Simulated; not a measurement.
Run report: ZrH$_{3}$Cl$_{3}$O$_{2}$, molecular dynamics (part 1 of 3)

The run: molecular dynamics of ZrH$_{3}$Cl$_{3}$O$_{2}$. Method and program: RKS B3LYP/def2-SVP.

It belongs to a series of runs on one base structure; here: dynamics from the highest image of the converged band. Figures and captions count atoms from 1; the log counts them from 0 in places.

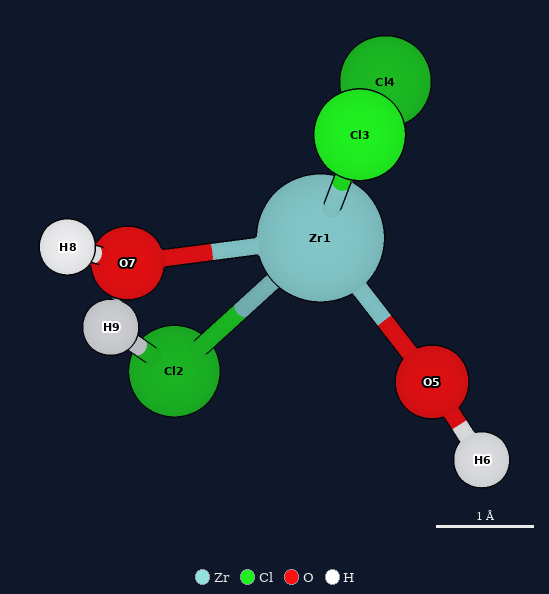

**Figure 1.** The input geometry (ball-and-stick view, seen at a tilt; atoms are numbered from 1 in the order of the input). Sticks mark near contacts. Bond lengths as drawn: Cl–H 1.43 Å, Cl–Zr 2.37 to 2.90 Å, H–O 0.96 to 0.97 Å and O–Zr 1.90 to 2.05 Å.

Input
```yaml
crystal:
  periodic: [false, false, false]
  atoms:
    - { symbol: Zr, position_ang: [0.172937, 0.353284, -0.118762] }
    - { symbol: Cl, position_ang: [-0.83787, 0.853797, 2.551571] }
    - { symbol: Cl, position_ang: [1.777859, 0.188517, -1.856669] }
    - { symbol: Cl, position_ang: [-1.444409, 1.827188, -1.024737] }
    - { symbol: O, position_ang: [-0.456009, -1.428122, 0.043202] }
    - { symbol: H, position_ang: [-0.792891, -2.30812, 0.230546] }
    - { symbol: O, position_ang: [1.506746, 1.082725, 1.258751] }
    - { symbol: H, position_ang: [2.451756, 1.276245, 1.303941] }
    - { symbol: H, position_ang: [0.53868, 1.112686, 2.258159] }
basis:
  gaussian: { orbitals: def2-SVP }
hamiltonian:
  xc: b3lyp
md:
  timestep: 0.5
  n_steps: 200
  ensemble: nve
  temperature: 100.0
  initial_velocities: maxwell_boltzmann
  seed: 4179
```

Hardware: 4 threads of Arm Neoverse V1, 24 GiB of memory available, shared host.

Run as:
```bash
dft run input.yaml --threads 4 --pin off --max-ram 5120MiB --backend cpu --events-out ev --progress --plain --runs-dir out
```

What the program printed
```
Engine: dft, aarch64-unknown-linux-gnu
Functional definition: B3LYP
  parameter a0 = 0.2
  parameter ax = 0.72
  parameter ac = 0.81
  exchange = (1 - a0 - ax)*slater_x + ax*b88_x + a0*exact_x
  correlation = (1 - ac)*vwn_rpa_c + ac*lyp_c
1309 factors; integrals over basis functions are off by at most 3.6e-4 eV
mean field evaluation 1: about -42975.9810 eV, gradient 7.6e1 eV
mean field evaluation 2: about -42901.0257 eV, gradient 2.1e2 eV
mean field evaluation 4: about -42985.6993 eV, gradient 1.7e1 eV
mean field evaluation 8: about -42986.3423 eV, gradient 3.6e-1 eV
mean field evaluation 16: about -42986.3427 eV, gradient 2.2e-5 eV
mean field -42986.34269928 eV, -1579.7189570090 hartree, gradient 2.3e-5 eV, S^2 0.000000; 0 other end points of the search recorded, 0 dependent functions left out
the calculation of the forces begins
reference -42986.34305792 eV, -1579.7189701889 hartree; 41, 41 occupied and 87, 87 virtual orbitals, 1309 factors
md step     0: t =     0.00 fs  T =   100.0 K  F+E_penalty+E_count = -42986.34269928 eV  E_kin = 0.090482 eV  conserved = -42986.25221728 eV  (29 SCF iters)
these checks for a lower state are left out or cut short: starts, cluster_reference, orbital_swaps, neighbouring_geometries, increment
1309 factors; integrals over basis functions are off by at most 3.5e-4 eV
mean field -42986.34076927 eV, -1579.7188860825 hartree, gradient 1.3e-5 eV, S^2 0.000000; 0 other end points of the search recorded, 0 dependent functions left out
the calculation of the forces begins
reference -42986.34112802 eV, -1579.7188992662 hartree; 41, 41 occupied and 87, 87 virtual orbitals, 1309 factors
md step     1: t =     0.50 fs  T =    97.9 K  F+E_penalty+E_count = -42986.34076927 eV  E_kin = 0.088619 eV  conserved = -42986.25215071 eV  (34 SCF iters)
[... from here on the SCF iterations and repeated set-up lines of each step are left out, up to the last step ...]
md step     2: t =     1.00 fs  T =    92.7 K  F+E_penalty+E_count = -42986.33590648 eV  E_kin = 0.083894 eV  conserved = -42986.25201210 eV  (34 SCF iters)
md step     3: t =     1.50 fs  T =    86.6 K  F+E_penalty+E_count = -42986.33023456 eV  E_kin = 0.078363 eV  conserved = -42986.25187132 eV  (34 SCF iters)
md step     4: t =     2.00 fs  T =    82.0 K  F+E_penalty+E_count = -42986.32594153 eV  E_kin = 0.074152 eV  conserved = -42986.25178912 eV  (26 SCF iters)
md step     5: t =     2.50 fs  T =    80.1 K  F+E_penalty+E_count = -42986.32431239 eV  E_kin = 0.072515 eV  conserved = -42986.25179771 eV  (26 SCF iters)
md step     6: t =     3.00 fs  T =    81.0 K  F+E_penalty+E_count = -42986.32521002 eV  E_kin = 0.073317 eV  conserved = -42986.25189331 eV  (26 SCF iters)
md step     7: t =     3.50 fs  T =    83.0 K  F+E_penalty+E_count = -42986.32714270 eV  E_kin = 0.075107 eV  conserved = -42986.25203535 eV  (26 SCF iters)
md step     8: t =     4.00 fs  T =    83.7 K  F+E_penalty+E_count = -42986.32791297 eV  E_kin = 0.075756 eV  conserved = -42986.25215744 eV  (34 SCF iters)
md step     9: t =     4.50 fs  T =    81.2 K  F+E_penalty+E_count = -42986.32566751 eV  E_kin = 0.073476 eV  conserved = -42986.25219105 eV  (34 SCF iters)
md step    10: t =     5.00 fs  T =    75.0 K  F+E_penalty+E_count = -42986.31994955 eV  E_kin = 0.067846 eV  conserved = -42986.25210334 eV  (34 SCF iters)
md step    11: t =     5.50 fs  T =    66.6 K  F+E_penalty+E_count = -42986.31216745 eV  E_kin = 0.060237 eV  conserved = -42986.25193015 eV  (26 SCF iters)
md step    12: t =     6.00 fs  T =    58.8 K  F+E_penalty+E_count = -42986.30500741 eV  E_kin = 0.053237 eV  conserved = -42986.25177020 eV  (27 SCF iters)
md step    13: t =     6.50 fs  T =    54.4 K  F+E_penalty+E_count = -42986.30092013 eV  E_kin = 0.049195 eV  conserved = -42986.25172470 eV  (25 SCF iters)
md step    14: t =     7.00 fs  T =    53.9 K  F+E_penalty+E_count = -42986.30060093 eV  E_kin = 0.048780 eV  conserved = -42986.25182121 eV  (26 SCF iters)
md step    15: t =     7.50 fs  T =    55.9 K  F+E_penalty+E_count = -42986.30257730 eV  E_kin = 0.050585 eV  conserved = -42986.25199213 eV  (26 SCF iters)
md step    16: t =     8.00 fs  T =    57.6 K  F+E_penalty+E_count = -42986.30421717 eV  E_kin = 0.052088 eV  conserved = -42986.25212881 eV  (27 SCF iters)
md step    17: t =     8.50 fs  T =    56.6 K  F+E_penalty+E_count = -42986.30337284 eV  E_kin = 0.051215 eV  conserved = -42986.25215760 eV  (26 SCF iters)
md step    18: t =     9.00 fs  T =    52.4 K  F+E_penalty+E_count = -42986.29953215 eV  E_kin = 0.047457 eV  conserved = -42986.25207520 eV  (26 SCF iters)
md step    19: t =     9.50 fs  T =    46.4 K  F+E_penalty+E_count = -42986.29391143 eV  E_kin = 0.041978 eV  conserved = -42986.25193349 eV  (26 SCF iters)
md step    20: t =    10.00 fs  T =    40.8 K  F+E_penalty+E_count = -42986.28868054 eV  E_kin = 0.036878 eV  conserved = -42986.25180264 eV  (31 SCF iters)
md step    21: t =    10.50 fs  T =    37.7 K  F+E_penalty+E_count = -42986.28587130 eV  E_kin = 0.034132 eV  conserved = -42986.25173924 eV  (25 SCF iters)
md step    22: t =    11.00 fs  T =    38.4 K  F+E_penalty+E_count = -42986.28647353 eV  E_kin = 0.034704 eV  conserved = -42986.25176944 eV  (25 SCF iters)
md step    23: t =    11.50 fs  T =    42.1 K  F+E_penalty+E_count = -42986.29001459 eV  E_kin = 0.038132 eV  conserved = -42986.25188236 eV  (26 SCF iters)
md step    24: t =    12.00 fs  T =    47.2 K  F+E_penalty+E_count = -42986.29473818 eV  E_kin = 0.042707 eV  conserved = -42986.25203161 eV  (26 SCF iters)
md step    25: t =    12.50 fs  T =    51.1 K  F+E_penalty+E_count = -42986.29834765 eV  E_kin = 0.046200 eV  conserved = -42986.25214770 eV  (27 SCF iters)
md step    26: t =    13.00 fs  T =    51.9 K  F+E_penalty+E_count = -42986.29909766 eV  E_kin = 0.046932 eV  conserved = -42986.25216547 eV  (27 SCF iters)
md step    27: t =    13.50 fs  T =    49.4 K  F+E_penalty+E_count = -42986.29678525 eV  E_kin = 0.044722 eV  conserved = -42986.25206335 eV  (27 SCF iters)
md step    28: t =    14.00 fs  T =    45.5 K  F+E_penalty+E_count = -42986.29304069 eV  E_kin = 0.041149 eV  conserved = -42986.25189147 eV  (26 SCF iters)
md step    29: t =    14.50 fs  T =    42.8 K  F+E_penalty+E_count = -42986.29052533 eV  E_kin = 0.038770 eV  conserved = -42986.25175489 eV  (26 SCF iters)
md step    30: t =    15.00 fs  T =    43.7 K  F+E_penalty+E_count = -42986.29133009 eV  E_kin = 0.039585 eV  conserved = -42986.25174501 eV  (26 SCF iters)
md step    31: t =    15.50 fs  T =    48.3 K  F+E_penalty+E_count = -42986.29560505 eV  E_kin = 0.043736 eV  conserved = -42986.25186947 eV  (26 SCF iters)
md step    32: t =    16.00 fs  T =    54.6 K  F+E_penalty+E_count = -42986.30144411 eV  E_kin = 0.049397 eV  conserved = -42986.25204692 eV  (26 SCF iters)
md step    33: t =    16.50 fs  T =    59.6 K  F+E_penalty+E_count = -42986.30610230 eV  E_kin = 0.053932 eV  conserved = -42986.25217077 eV  (26 SCF iters)
md step    34: t =    17.00 fs  T =    61.3 K  F+E_penalty+E_count = -42986.30761592 eV  E_kin = 0.055435 eV  conserved = -42986.25218054 eV  (25 SCF iters)
md step    35: t =    17.50 fs  T =    59.3 K  F+E_penalty+E_count = -42986.30576102 eV  E_kin = 0.053675 eV  conserved = -42986.25208564 eV  (25 SCF iters)
md step    36: t =    18.00 fs  T =    55.3 K  F+E_penalty+E_count = -42986.30195097 eV  E_kin = 0.050007 eV  conserved = -42986.25194354 eV  (25 SCF iters)
md step    37: t =    18.50 fs  T =    51.4 K  F+E_penalty+E_count = -42986.29836852 eV  E_kin = 0.046546 eV  conserved = -42986.25182274 eV  (26 SCF iters)
md step    38: t =    19.00 fs  T =    49.9 K  F+E_penalty+E_count = -42986.29689186 eV  E_kin = 0.045117 eV  conserved = -42986.25177459 eV  (26 SCF iters)
md step    39: t =    19.50 fs  T =    51.3 K  F+E_penalty+E_count = -42986.29827286 eV  E_kin = 0.046454 eV  conserved = -42986.25181879 eV  (26 SCF iters)
md step    40: t =    20.00 fs  T =    55.1 K  F+E_penalty+E_count = -42986.30182199 eV  E_kin = 0.049884 eV  conserved = -42986.25193804 eV  (26 SCF iters)
md step    41: t =    20.50 fs  T =    59.2 K  F+E_penalty+E_count = -42986.30568749 eV  E_kin = 0.053606 eV  conserved = -42986.25208149 eV  (27 SCF iters)
md step    42: t =    21.00 fs  T =    61.3 K  F+E_penalty+E_count = -42986.30766786 eV  E_kin = 0.055489 eV  conserved = -42986.25217900 eV  (27 SCF iters)
md step    43: t =    21.50 fs  T =    59.8 K  F+E_penalty+E_count = -42986.30630822 eV  E_kin = 0.054137 eV  conserved = -42986.25217100 eV  (35 SCF iters)
md step    44: t =    22.00 fs  T =    55.0 K  F+E_penalty+E_count = -42986.30179914 eV  E_kin = 0.049752 eV  conserved = -42986.25204755 eV  (30 SCF iters)
md step    45: t =    22.50 fs  T =    48.9 K  F+E_penalty+E_count = -42986.29608844 eV  E_kin = 0.044218 eV  conserved = -42986.25187045 eV  (27 SCF iters)
md step    46: t =    23.00 fs  T =    44.4 K  F+E_penalty+E_count = -42986.29190758 eV  E_kin = 0.040161 eV  conserved = -42986.25174676 eV  (26 SCF iters)
md step    47: t =    23.50 fs  T =    43.5 K  F+E_penalty+E_count = -42986.29114727 eV  E_kin = 0.039391 eV  conserved = -42986.25175604 eV  (26 SCF iters)
md step    48: t =    24.00 fs  T =    46.2 K  F+E_penalty+E_count = -42986.29366680 eV  E_kin = 0.041778 eV  conserved = -42986.25188889 eV  (26 SCF iters)
md step    49: t =    24.50 fs  T =    50.1 K  F+E_penalty+E_count = -42986.29743220 eV  E_kin = 0.045376 eV  conserved = -42986.25205583 eV  (26 SCF iters)
md step    50: t =    25.00 fs  T =    52.7 K  F+E_penalty+E_count = -42986.29985698 eV  E_kin = 0.047701 eV  conserved = -42986.25215642 eV  (26 SCF iters)
md step    51: t =    25.50 fs  T =    52.2 K  F+E_penalty+E_count = -42986.29933711 eV  E_kin = 0.047194 eV  conserved = -42986.25214298 eV  (35 SCF iters)
md step    52: t =    26.00 fs  T =    48.6 K  F+E_penalty+E_count = -42986.29601650 eV  E_kin = 0.043982 eV  conserved = -42986.25203489 eV  (26 SCF iters)
md step    53: t =    26.50 fs  T =    43.8 K  F+E_penalty+E_count = -42986.29152700 eV  E_kin = 0.039635 eV  conserved = -42986.25189249 eV  (26 SCF iters)
md step    54: t =    27.00 fs  T =    40.1 K  F+E_penalty+E_count = -42986.28806802 eV  E_kin = 0.036286 eV  conserved = -42986.25178165 eV  (26 SCF iters)
md step    55: t =    27.50 fs  T =    39.4 K  F+E_penalty+E_count = -42986.28736903 eV  E_kin = 0.035620 eV  conserved = -42986.25174857 eV  (26 SCF iters)
md step    56: t =    28.00 fs  T =    42.2 K  F+E_penalty+E_count = -42986.28994932 eV  E_kin = 0.038142 eV  conserved = -42986.25180728 eV  (26 SCF iters)
md step    57: t =    28.50 fs  T =    47.5 K  F+E_penalty+E_count = -42986.29489466 eV  E_kin = 0.042959 eV  conserved = -42986.25193531 eV  (26 SCF iters)
md step    58: t =    29.00 fs  T =    53.2 K  F+E_penalty+E_count = -42986.30021909 eV  E_kin = 0.048141 eV  conserved = -42986.25207837 eV  (26 SCF iters)
md step    59: t =    29.50 fs  T =    57.0 K  F+E_penalty+E_count = -42986.30373098 eV  E_kin = 0.051565 eV  conserved = -42986.25216618 eV  (34 SCF iters)
md step    60: t =    30.00 fs  T =    57.5 K  F+E_penalty+E_count = -42986.30412714 eV  E_kin = 0.051983 eV  conserved = -42986.25214446 eV  (34 SCF iters)
md step    61: t =    30.50 fs  T =    55.0 K  F+E_penalty+E_count = -42986.30180586 eV  E_kin = 0.049793 eV  conserved = -42986.25201324 eV  (34 SCF iters)
md step    62: t =    31.00 fs  T =    51.9 K  F+E_penalty+E_count = -42986.29882446 eV  E_kin = 0.046981 eV  conserved = -42986.25184357 eV  (26 SCF iters)
md step    63: t =    31.50 fs  T =    50.9 K  F+E_penalty+E_count = -42986.29779048 eV  E_kin = 0.046048 eV  conserved = -42986.25174254 eV  (26 SCF iters)
md step    64: t =    32.00 fs  T =    53.6 K  F+E_penalty+E_count = -42986.30024205 eV  E_kin = 0.048464 eV  conserved = -42986.25177795 eV  (26 SCF iters)
md step    65: t =    32.50 fs  T =    59.4 K  F+E_penalty+E_count = -42986.30563314 eV  E_kin = 0.053707 eV  conserved = -42986.25192580 eV  (26 SCF iters)
md step    66: t =    33.00 fs  T =    65.9 K  F+E_penalty+E_count = -42986.31169113 eV  E_kin = 0.059601 eV  conserved = -42986.25209062 eV  (30 SCF iters)
md step    67: t =    33.50 fs  T =    70.4 K  F+E_penalty+E_count = -42986.31584948 eV  E_kin = 0.063671 eV  conserved = -42986.25217798 eV  (34 SCF iters)
md step    68: t =    34.00 fs  T =    71.3 K  F+E_penalty+E_count = -42986.31669776 eV  E_kin = 0.064547 eV  conserved = -42986.25215124 eV  (33 SCF iters)
md step    69: t =    34.50 fs  T =    69.1 K  F+E_penalty+E_count = -42986.31458201 eV  E_kin = 0.062544 eV  conserved = -42986.25203760 eV  (34 SCF iters)
md step    70: t =    35.00 fs  T =    65.6 K  F+E_penalty+E_count = -42986.31122048 eV  E_kin = 0.059321 eV  conserved = -42986.25189945 eV  (27 SCF iters)
md step    71: t =    35.50 fs  T =    62.9 K  F+E_penalty+E_count = -42986.30874790 eV  E_kin = 0.056948 eV  conserved = -42986.25179973 eV  (26 SCF iters)
md step    72: t =    36.00 fs  T =    62.9 K  F+E_penalty+E_count = -42986.30871730 eV  E_kin = 0.056937 eV  conserved = -42986.25178011 eV  (26 SCF iters)
md step    73: t =    36.50 fs  T =    65.9 K  F+E_penalty+E_count = -42986.31143381 eV  E_kin = 0.059585 eV  conserved = -42986.25184931 eV  (26 SCF iters)
md step    74: t =    37.00 fs  T =    70.6 K  F+E_penalty+E_count = -42986.31581660 eV  E_kin = 0.063836 eV  conserved = -42986.25198036 eV  (26 SCF iters)
md step    75: t =    37.50 fs  T =    74.8 K  F+E_penalty+E_count = -42986.31983686 eV  E_kin = 0.067722 eV  conserved = -42986.25211530 eV  (34 SCF iters)
md step    76: t =    38.00 fs  T =    76.5 K  F+E_penalty+E_count = -42986.32143479 eV  E_kin = 0.069250 eV  conserved = -42986.25218462 eV  (34 SCF iters)
md step    77: t =    38.50 fs  T =    74.6 K  F+E_penalty+E_count = -42986.31959948 eV  E_kin = 0.067459 eV  conserved = -42986.25214033 eV  (34 SCF iters)
md step    78: t =    39.00 fs  T =    69.7 K  F+E_penalty+E_count = -42986.31507717 eV  E_kin = 0.063083 eV  conserved = -42986.25199405 eV  (34 SCF iters)
md step    79: t =    39.50 fs  T =    64.5 K  F+E_penalty+E_count = -42986.31015174 eV  E_kin = 0.058325 eV  conserved = -42986.25182662 eV  (26 SCF iters)
md step    80: t =    40.00 fs  T =    61.5 K  F+E_penalty+E_count = -42986.30739314 eV  E_kin = 0.055649 eV  conserved = -42986.25174393 eV  (26 SCF iters)
md step    81: t =    40.50 fs  T =    62.2 K  F+E_penalty+E_count = -42986.30806103 eV  E_kin = 0.056261 eV  conserved = -42986.25180013 eV  (25 SCF iters)
md step    82: t =    41.00 fs  T =    65.6 K  F+E_penalty+E_count = -42986.31129551 eV  E_kin = 0.059340 eV  conserved = -42986.25195538 eV  (26 SCF iters)
md step    83: t =    41.50 fs  T =    69.2 K  F+E_penalty+E_count = -42986.31470905 eV  E_kin = 0.062600 eV  conserved = -42986.25210939 eV  (27 SCF iters)
md step    84: t =    42.00 fs  T =    70.4 K  F+E_penalty+E_count = -42986.31589620 eV  E_kin = 0.063720 eV  conserved = -42986.25217585 eV  (34 SCF iters)
md step    85: t =    42.50 fs  T =    68.1 K  F+E_penalty+E_count = -42986.31377012 eV  E_kin = 0.061640 eV  conserved = -42986.25212990 eV  (34 SCF iters)
md step    86: t =    43.00 fs  T =    63.0 K  F+E_penalty+E_count = -42986.30897875 eV  E_kin = 0.056972 eV  conserved = -42986.25200723 eV  (27 SCF iters)
md step    87: t =    43.50 fs  T =    56.9 K  F+E_penalty+E_count = -42986.30338877 eV  E_kin = 0.051517 eV  conserved = -42986.25187152 eV  (30 SCF iters)
```

Time and hardware: the B3LYP/def2-SVP dynamics run behind this (9 atoms in its input) took 9.8 min on 4 threads of Arm Neoverse V1. The machine was shared with other jobs. The program was a development build.
